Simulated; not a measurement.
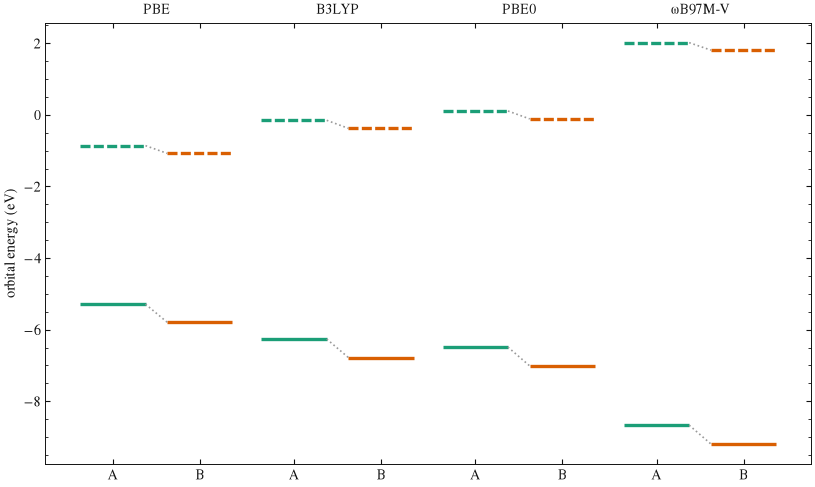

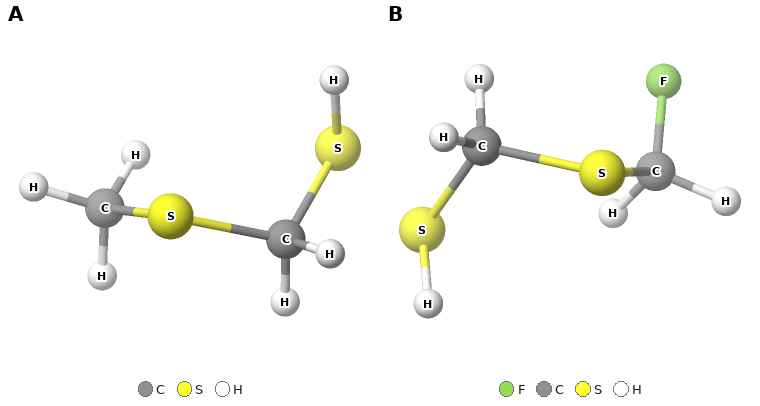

One change: A, C₂H₆S₂ (SMILES CSCS), becomes B, C₂H₅FS₂ (SMILES FCSCS). H on C is replaced by F. HOMO (solid) and LUMO (dashed) computed in def2-TZVPP at PBE0-D4/def2-TZVP geometries, both minima by their frequencies, gas phase. Empty levels above zero depend strongly on the basis.

**What does the change do to HOMO and LUMO?**

PBE: the HOMO falls by 0.51 eV, the LUMO falls by 0.22 eV, and the separation goes from 4.43 to 4.72 eV. B3LYP: the HOMO falls by 0.52 eV, the LUMO falls by 0.22 eV, and the separation goes from 6.11 to 6.40 eV. PBE0: the HOMO falls by 0.53 eV, the LUMO falls by 0.22 eV, and the separation goes from 6.60 to 6.90 eV. ωB97M-V: the HOMO falls by 0.53 eV, the LUMO falls by 0.21 eV, and the separation goes from 10.69 to 11.00 eV.

**Do the functionals agree on the effect?**

They agree on the direction for both levels; the HOMO shift lies between −0.53 and −0.51 eV and the LUMO shift between −0.22 and −0.21 eV, while the separations themselves differ by up to 6.3 eV between functionals.

Caveats: one conformer of each flexible molecule.
